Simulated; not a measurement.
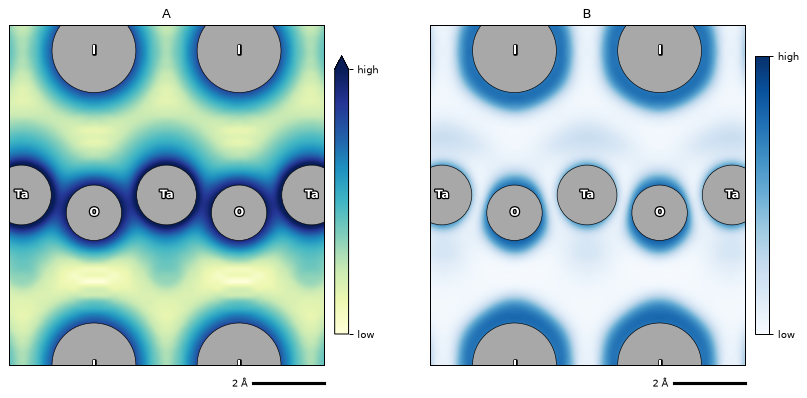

Ta2SiI2O: 2 fields on the (100) plane of the conventional cell, with unlabelled colour scales. Grey discs cover the atomic cores.

Space group P4mm; a cell that goes back to a database of computed crystals (as listed there, or changed since), not necessarily the ambient phase; a generated structure, not necessarily the stable one.

All numbers below come from an electronic-structure code, DFT PBE, scalar-relativistic, plane waves, PAW.

```
Ta Si I O
1.0
     4.10119    0.00000    0.00000
     0.00000    4.10119    0.00000
     0.00000    0.00000    8.88112
Ta Si I O
2 1 2 1
Direct
  0.50000 0.00000 0.94589
  0.00000 0.50000 0.94589
  0.50000 0.50000 0.12251
  0.50000 0.50000 0.69119
  0.00000 0.00000 0.40522
  0.00000 0.00000 0.88929
```

Which field does each panel show? The fields are: electron localisation function and valence pseudo-density.

Panel A: valence pseudo-density. Panel B: electron localisation function. From the grid: Ta–O (2.11 Å): ρ is about 0.61 e/Å³ halfway; the ELF peaks at about 0.80 in the valence shell of O, 0.6 Å from its nucleus, and drops to about 0.15 between the two atoms (no shared electron pair shows on this line).

Cost: the PBE cell relaxation behind this (6 atoms in its input) needed 59 s of wall time on 3 threads of Intel Xeon at 2.7 GHz, with a peak memory of 0.63 GiB. Launch command: `dft run input.yaml --threads 3 --pin off --max-ram 7680MiB --backend cpu --events-out ev --progress --plain --runs-dir out`. The host was shared with other jobs. The program was a development build.
